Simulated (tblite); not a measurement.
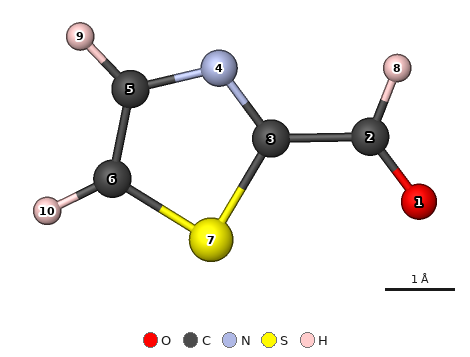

Figure 1. The structure as given in the input (ball-and-stick view, seen at a tilt; atoms are numbered from 1 in the order of the input).

**Molecular dynamics of C4H3NOS (part 1 of 2)**

System: C4H3NOS.
Method: GFN2-xTB Langevin dynamics, gas phase (tblite 0.8.0).

**What the program printed**
```
t/fs     T/K   E - E0/eV
     0.0    274.7    -0.0000
   525.0    346.3     0.5197
  1050.0    558.2     0.2876
  1575.0    636.1     0.1727
  2100.0    344.9     0.3774
  2625.0    527.4     0.3573
  3150.0    374.9     0.3421
  3675.0    395.6     0.2226
  4200.0    292.1     0.4444
  4725.0    164.8     0.3050
  5250.0    339.3     0.4423
  5775.0    372.0     0.3278
  6300.0    304.4     0.4823
  6825.0    338.2     0.4687
  7350.0    359.4     0.1946
  7875.0    314.4     0.3652
  8400.0    358.6     0.6641
  8925.0    283.9     0.3912
  9450.0    288.1     0.4182
  9975.0    339.3     0.3237
 10500.0    381.7     0.4580
 11025.0    237.9     0.3019
 11550.0    366.3     0.4908
 12075.0    295.6     0.3273
 12600.0    300.6     0.4709
```

**Trajectory as extended XYZ (Å, eV, eV/Å), 25 frames, from step=0 to step=8400**
```
10
Properties=species:S:1:pos:R:3:forces:R:3 step=0 time_fs=0.0 energy=-552.08544 temperature=274.7
O     2.2656    0.4384    1.8912    0.0000   0.0010   0.0010
C     1.9494   -0.0093    0.8188    0.0000   0.0000  -0.0010
C     0.6062    0.0107    0.2722    0.0010   0.0010  -0.0010
N     0.2726   -0.4770   -0.8822   -0.0020   0.0000   0.0000
C    -1.0311   -0.3248   -1.1368   -0.0020  -0.0010   0.0020
C    -1.7446    0.3034   -0.1498    0.0000   0.0020  -0.0010
S    -0.7331    0.7225    1.1581    0.0000  -0.0030  -0.0020
H     2.6747   -0.4887    0.1367   -0.0010  -0.0010   0.0000
H    -1.4331   -0.6892   -2.0647    0.0020   0.0010   0.0020
H    -2.7911    0.5326   -0.1337    0.0010  -0.0010   0.0000
10
Properties=species:S:1:pos:R:3:forces:R:3 step=350 time_fs=525.0 energy=-551.56570 temperature=346.3
O     2.4227    0.0516    1.9419   -0.4580   0.6030  -0.2230
C     1.9654   -0.0993    0.8297    2.0880  -2.4450   0.2990
C     0.6888    0.2549    0.3556   -1.0050   0.1590  -0.9120
N     0.2436    0.1246   -0.8646   -0.1680  -0.8620  -0.5030
C    -1.0455    0.4512   -1.0286    0.1290   2.1300   1.8400
C    -1.5428    1.0792    0.1431   -0.2920  -0.3170  -0.8510
S    -0.4863    0.8662    1.4663   -0.4570   0.8590   0.0480
H     2.5390   -0.8472    0.1533   -0.5810   1.1110   0.0820
H    -1.5935    0.5167   -1.9647    0.5990  -0.3510   0.2670
H    -2.3892    1.7624    0.2506    0.1450  -0.8870  -0.0470
10
Properties=species:S:1:pos:R:3:forces:R:3 step=700 time_fs=1050.0 energy=-551.79786 temperature=558.2
O     0.8367   -1.7799   -0.0530   -0.2990   0.8690  -1.3620
C     0.5351   -0.8597   -0.8133    0.5160  -1.0130   1.9600
C    -0.1312    0.3102   -0.2494   -0.0900   0.7290  -0.2890
N    -0.4045    1.4097   -0.8803    0.0920  -0.2190  -0.7850
C    -1.0796    2.3130   -0.1623    0.3240   0.1730  -0.5570
C    -1.3548    1.9979    1.1119    0.1250  -1.9430   1.6870
S    -0.6286    0.3867    1.4229   -0.8200   0.7590   0.1870
H     0.8038   -0.8722   -1.8828   -0.2470   0.2010   0.1970
H    -1.2870    3.2368   -0.6374   -0.3140   0.5360  -0.2800
H    -1.9842    2.4178    1.9091    0.7150  -0.0910  -0.7590
10
Properties=species:S:1:pos:R:3:forces:R:3 step=1050 time_fs=1575.0 energy=-551.91276 temperature=636.1
O     0.1184   -2.7882    0.2897   -0.1770   0.8540   0.2710
C    -0.2386   -1.7166   -0.1559    0.9360  -0.6250   0.8810
C    -0.1829   -0.3921    0.4682   -0.2040  -0.2050  -0.2620
N    -0.6446    0.6496   -0.1642   -0.5260   0.1170   0.4340
C    -0.6735    1.7413    0.6165    0.0310   1.1210  -0.4420
C    -0.0858    1.6152    1.8411    0.1660  -0.6940   0.7780
S     0.3555   -0.0462    2.0908    0.1400   0.3960   0.0260
H    -0.6066   -1.6709   -1.1563   -0.5570   0.3200  -1.0690
H    -1.1222    2.6963    0.2708    0.5030  -0.9610   0.0390
H     0.1095    2.3170    2.6559   -0.3120  -0.3250  -0.6540
10
Properties=species:S:1:pos:R:3:forces:R:3 step=1400 time_fs=2100.0 energy=-551.70803 temperature=344.9
O    -0.6030   -2.8329   -0.0902    0.1600  -0.2320  -0.4720
C    -1.3536   -1.8933   -0.1134    0.8810   0.6400   1.6110
C    -0.8249   -0.5094    0.1943   -0.6520  -2.1130  -0.3460
N    -1.5186    0.5210    0.4579   -0.4190   2.4910  -0.6510
C    -0.7623    1.6633    0.3990    0.5550  -1.2100   0.0940
C     0.5953    1.4577    0.1657   -1.5120   0.2350   0.7830
S     0.8664   -0.2159    0.1313    1.4860  -0.5480  -0.7800
H    -2.4360   -2.0722   -0.1654   -0.0720   0.6300  -0.2630
H    -1.2133    2.6133    0.5275   -0.3310   0.3760   0.0810
H     1.3693    2.2047    0.1419   -0.0960  -0.2690  -0.0590
10
Properties=species:S:1:pos:R:3:forces:R:3 step=1750 time_fs=2625.0 energy=-551.72809 temperature=527.4
O    -1.3661   -2.9414   -1.2370   -0.2280   0.6470   0.1880
C    -1.5635   -2.0128   -0.4850    2.0810   0.0900  -0.2290
C    -0.6308   -0.8277   -0.4411   -0.8300  -0.6270  -1.3410
N    -0.7696    0.3061    0.1408    0.8480   1.2550   0.3540
C     0.1475    1.2565   -0.2636   -0.2770  -0.9830  -0.0370
C     0.9333    0.8180   -1.3049    0.8450   0.1040  -0.0570
S     0.6168   -0.7927   -1.7205   -0.4930  -0.6050   0.2070
H    -2.3048   -2.0695    0.2872   -0.7130   0.3440   0.5080
H     0.2743    2.2194    0.2373   -0.4540  -0.5980  -0.2680
H     1.7989    1.2018   -1.8635   -0.7780   0.3730   0.6760
10
Properties=species:S:1:pos:R:3:forces:R:3 step=2100 time_fs=3150.0 energy=-551.74331 temperature=374.9
O    -2.4358   -3.5748    0.2261   -1.9750  -2.6180  -1.8700
C    -1.7954   -2.6940    0.6283    2.1980   2.2770   2.4330
C    -0.8212   -1.8501   -0.0662   -0.9530  -0.7440   1.7510
N    -0.2805   -0.8289    0.5057    0.0620   1.3260   0.0440
C     0.4909   -0.1454   -0.3579    0.5290   0.3940  -0.4050
C     0.6088   -0.7497   -1.5938    0.1760  -0.1840  -0.0150
S    -0.2931   -2.2317   -1.5946    0.7410   0.3580  -2.2870
H    -1.7961   -2.4568    1.7222   -0.0650   0.3140  -0.0820
H     0.9540    0.8274   -0.0741   -0.4750  -1.1280  -0.2070
H     1.1625   -0.4821   -2.4938   -0.2370   0.0050   0.6390
10
Properties=species:S:1:pos:R:3:forces:R:3 step=2450 time_fs=3675.0 energy=-551.86281 temperature=395.6
O    -4.3927   -1.8316   -0.7684   -0.7790  -0.7100  -0.4940
C    -3.6064   -1.2258   -0.1099    0.6690   0.7140  -0.0180
C    -2.1721   -1.2031   -0.3113    0.2900   0.4160   0.9900
N    -1.3780   -0.4703    0.4603   -2.1060  -0.4940  -0.7910
C    -0.1572   -0.5751    0.0391    2.5070   1.4930   0.8510
C     0.1266   -1.3715   -1.0128    0.4510  -1.3180  -0.7150
S    -1.3176   -2.0820   -1.5362   -0.5940  -0.5080  -0.4780
H    -3.8989   -0.4995    0.6605   -0.1170  -0.0190   0.3250
H     0.5873    0.0767    0.4761    0.0840  -0.1890   0.2610
H     1.0693   -1.7698   -1.3843   -0.4050   0.6140   0.0700
10
Properties=species:S:1:pos:R:3:forces:R:3 step=2800 time_fs=4200.0 energy=-551.64102 temperature=292.1
O    -4.1923   -3.7103   -0.4596   -0.0030   0.2330   0.2660
C    -3.9699   -2.5437   -0.2777    0.8510   1.3680  -0.4980
C    -2.5378   -2.0227   -0.2639   -0.8210   1.7570  -0.6620
N    -2.0408   -0.7687   -0.2123   -1.4920  -1.4590   0.6840
C    -0.7195   -0.7227   -0.3753   -0.3680  -2.1550   0.1640
C    -0.1626   -1.9764   -0.6248    0.3950   0.6890  -0.6060
S    -1.3815   -3.1896   -0.7640    1.2570   0.0720   0.3680
H    -4.8011   -1.7574   -0.2595    0.9280  -0.6380   0.2480
H    -0.1463    0.1439   -0.1631    0.0100   0.5230  -0.1720
H     0.8993   -2.0911   -0.8690   -0.7560  -0.3900   0.2100
10
Properties=species:S:1:pos:R:3:forces:R:3 step=3150 time_fs=4725.0 energy=-551.78046 temperature=164.8
O    -4.0049   -2.8965   -1.0579   -0.2810   0.0990   0.0800
C    -3.5883   -1.9640   -0.4306    1.4630   0.2100   0.0340
C    -2.1885   -1.4731   -0.4990    0.7450   0.1710  -0.6980
N    -1.7384   -0.4301    0.1164   -0.7670   0.2400   0.3240
C    -0.4595   -0.0965   -0.0969   -0.0550  -0.3090   0.4800
C     0.2369   -0.9366   -0.9082   -1.2080  -1.4500  -0.8190
S    -0.8755   -2.1492   -1.5381   -0.2410   0.2840   0.6660
H    -4.1414   -1.3681    0.3168   -0.2330  -0.1430  -0.1550
H    -0.1204    0.7344    0.4891    0.3400   0.1300  -0.1460
H     1.2223   -1.1670   -1.2547    0.2370   0.7670   0.2350
10
Properties=species:S:1:pos:R:3:forces:R:3 step=3500 time_fs=5250.0 energy=-551.64312 temperature=339.3
O    -4.0967   -2.3331   -0.0986    0.5620  -0.1770   0.2190
C    -3.1093   -2.2590    0.5834    0.5330   0.3630  -0.9400
C    -1.7678   -1.7229    0.2065   -0.9760   0.0710   1.1730
N    -1.2833   -0.8314    1.0575    0.0530  -0.7780  -2.0380
C    -0.1922   -0.2775    0.4921    0.7530   1.0710   0.8950
C     0.2213   -0.8270   -0.6832    0.0690  -0.0280  -0.4970
S    -0.8419   -2.0742   -1.2202   -0.2460   0.6740   0.6340
H    -3.0448   -2.4654    1.6382   -0.5500  -0.2730   0.8940
H     0.2793    0.5891    1.0271   -0.3790  -1.1040  -0.6910
H     1.0147   -0.5842   -1.3643    0.1810   0.1800   0.3520
10
Properties=species:S:1:pos:R:3:forces:R:3 step=3850 time_fs=5775.0 energy=-551.75766 temperature=372.0
O    -3.0920   -2.3848    0.2555    0.2430  -0.5100   0.1330
C    -2.1910   -2.8330    0.9303   -2.2580   0.4510   1.5260
C    -0.8137   -2.6646    0.6890    0.9200  -0.5620   0.3620
N     0.0450   -3.0594    1.5883    0.5530   0.1330  -1.0590
C     1.3031   -2.9147    1.1388    0.1190   0.6200   0.9450
C     1.4427   -2.2946   -0.0880    0.4180  -0.7020  -0.2030
S    -0.0945   -2.0407   -0.7754   -0.2620   0.1460  -0.0420
H    -2.4209   -3.3012    2.0119    0.4720   0.4980  -1.8030
H     2.0260   -3.1300    1.9189    0.3210  -0.0250  -0.6800
H     2.3157   -2.1364   -0.7374   -0.5260  -0.0490   0.8190
10
Properties=species:S:1:pos:R:3:forces:R:3 step=4200 time_fs=6300.0 energy=-551.60312 temperature=304.4
O    -2.0782   -1.1180    1.5115    0.7220  -0.2480   0.1970
C    -1.0288   -1.4248    2.0075    0.4670   1.2410   1.8430
C    -0.0680   -2.4310    1.6058    0.4390  -0.6870   0.1080
N     0.6972   -3.1791    2.3538   -0.2030   0.0110  -0.4080
C     1.5725   -3.9204    1.6131   -1.3740   1.8180   0.0340
C     1.5819   -3.6240    0.3049   -1.1770   0.3510  -1.5820
S     0.2459   -2.5359   -0.1012    1.2070  -0.7200  -0.0720
H    -0.5439   -0.8250    2.9506   -1.0900  -0.8480  -1.3530
H     2.2272   -4.6062    2.0111    1.0260  -1.0620   1.1650
H     2.1584   -4.0731   -0.4833   -0.0160   0.1440   0.0680
10
Properties=species:S:1:pos:R:3:forces:R:3 step=4550 time_fs=6825.0 energy=-551.61673 temperature=338.2
O    -1.0583   -0.2962    2.8091   -0.3030   0.6220  -1.2020
C    -0.6067   -1.2785    3.3215   -0.1510   0.6930   1.6380
C     0.2816   -2.2176    2.6870   -0.2690  -0.7370  -0.6370
N     0.9931   -3.1415    3.2220    1.8740  -0.9580  -0.7940
C     1.6721   -3.8909    2.2608   -1.3480  -0.1690   1.0290
C     1.2725   -3.7417    0.9804   -1.0010   1.8700  -0.3460
S     0.2203   -2.3224    0.9379    0.1450  -0.4840  -0.7340
H    -0.8656   -1.3585    4.4116    0.5630  -0.9520  -0.2850
H     2.3057   -4.7188    2.4751    0.3060  -0.1140   0.8220
H     1.4743   -4.2584    0.0510    0.1830   0.2290   0.5080
10
Properties=species:S:1:pos:R:3:forces:R:3 step=4900 time_fs=7350.0 energy=-551.89083 temperature=359.4
O    -0.6101    0.0635    3.9957   -1.3110   1.4020  -0.0430
C     0.2277   -0.7279    4.2686    0.5010  -0.7320   0.7630
C     0.9137   -1.5199    3.2845    0.6720  -0.4540   0.3750
N     1.7529   -2.4154    3.6896    0.2470  -0.4460   1.0150
C     2.3777   -3.0526    2.7232    0.6860  -1.2550  -0.8730
C     2.0399   -2.6347    1.4522   -0.2080   0.3600   0.2850
S     0.8473   -1.4097    1.5602   -0.1180   0.3480  -0.5100
H     0.5383   -0.9576    5.3434   -0.1300   0.1200  -0.9120
H     3.0206   -3.9271    2.9582   -0.4080   1.0050  -0.2110
H     2.4180   -2.8487    0.4737    0.0680  -0.3490   0.1110
```

Run time: the tblite run behind this (10 atoms in its input) took 46 s (wall time) on one thread of AMD EPYC 7B13, with a peak memory of 0.44 GiB. The host was shared, so the time is rough.
